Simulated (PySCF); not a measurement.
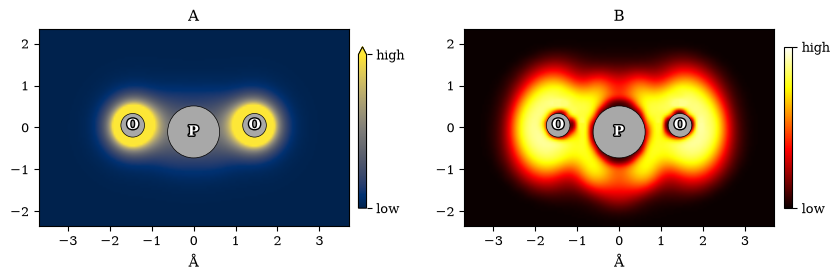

O2P (charge +1): 2 fields on the molecular plane, with unlabelled colour scales. Grey discs cover the atomic cores.

Geometry: GFN2-xTB, normal-mode sample at 1000 K.

Computed with PySCF 2.14.0, PBE0/pcSseg-1, SCF density, gas phase, non-relativistic.

### Which field does each panel show? The fields are: electron density and electron localisation function.

Panel A: electron density. Panel B: electron localisation function. From the grid: P–O (1.46 Å): the density is about 1.8 e/Å³ at the midpoint; the ELF peaks at about 0.75 in the valence shell of O, 0.5 Å from its nucleus, and is about 0.55 at the midpoint.

Time and hardware: the PBE0/pcSseg-1 NMR shielding run behind this (3 atoms in its input) needed 2.6 s on one thread of Intel Xeon Platinum 8488C, with a peak memory of 0.28 GiB. The host was shared with other jobs.
